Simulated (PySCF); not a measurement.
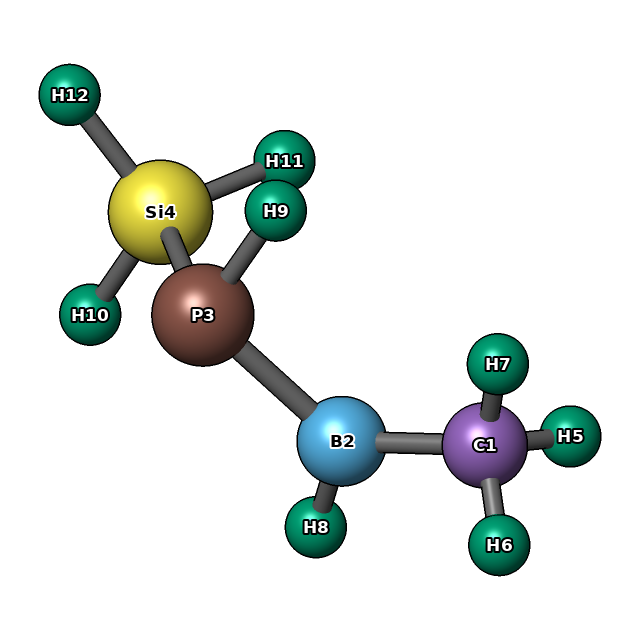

The thickness of each stick grows with its Mayer bond order. The geometry was computed by an optimisation with GFN2-xTB. No frequency run is at hand to confirm it as a minimum. Method: PBE0/pcSseg-1 (PySCF 2.14.0).

> Which bond has the highest Mayer bond order?

B2–P3, 1.18, at a length of 1.848 Å.

List the Mayer bond orders of C1–B2, C1–H5, C1–H6, C1–H7, B2–P3, B2–H8, P3–Si4, P3–H9, Si4–H10, Si4–H11, Si4–H12.

```csv
bond,Mayer order,length (Å)
C1–B2,1.06,1.574
C1–H5,0.94,1.091
C1–H6,0.95,1.090
C1–H7,0.96,1.089
B2–P3,1.18,1.848
B2–H8,0.95,1.175
P3–Si4,0.95,2.223
P3–H9,0.92,1.381
Si4–H10,0.94,1.462
Si4–H11,0.92,1.468
Si4–H12,0.94,1.462
```

The geometry is semi-empirical. Around B, P, Si such bond lengths and angles can be off by a tenth of an ångström or more and by several degrees, and values that hang on the shape move with them.

Cost: a run of the PBE0/pcSseg-1 NMR shielding calculation behind this (12 atoms in its input) took 17 s of wall time on one thread of Arm Neoverse V1, with a peak memory of 0.58 GiB. The host was shared with other jobs.
